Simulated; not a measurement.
# The band structure of YCl₃ bilayer

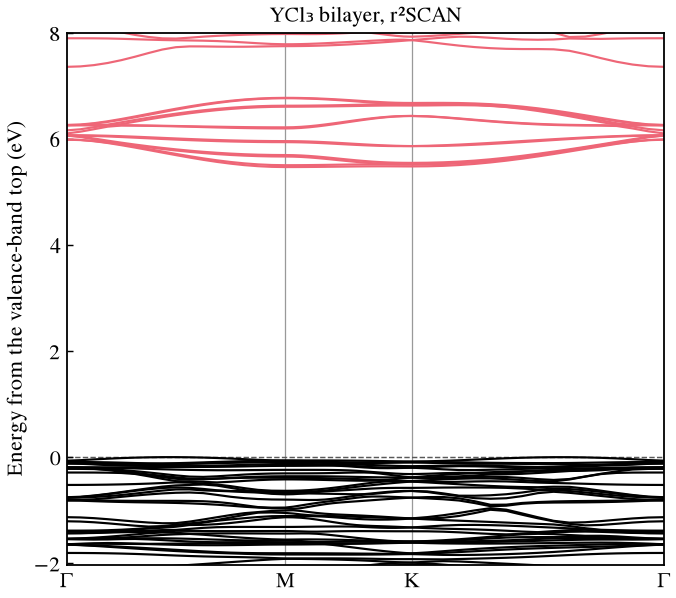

YCl₃ bilayer, with a = 6.874 Å in the plane. These bands were taken from an r²SCAN calculation by the program (a plane-wave cutoff of 500 eV and 6 × 6 × 1 k-points). Zero is the top of the valence band.

On the lines shown, the highest filled state is between M and Γ (about 50 % of the way from M), the lowest empty one at M. That makes an indirect gap of 5.47 eV. Vertical transitions start at 5.53 eV, at M. Another maximum, between Γ and K (about 44 % of the way from Γ), lies only 1 meV lower.

| point | highest filled (eV) | lowest empty (eV) | difference (eV) |
| --- | --- | --- | --- |
| Γ | −0.07 | 5.99 | 6.05 |
| M | −0.06 | 5.47 | 5.53 |
| K | −0.08 | 5.48 | 5.56 |

Cost of the run (SCF, bands and DOS, r2SCAN-D4, YCl3, 16 atoms, k-mesh 6×6×1, cutoff 500 eV): 5.1 min of wall time on 4 threads of Arm Neoverse N1, shared host.
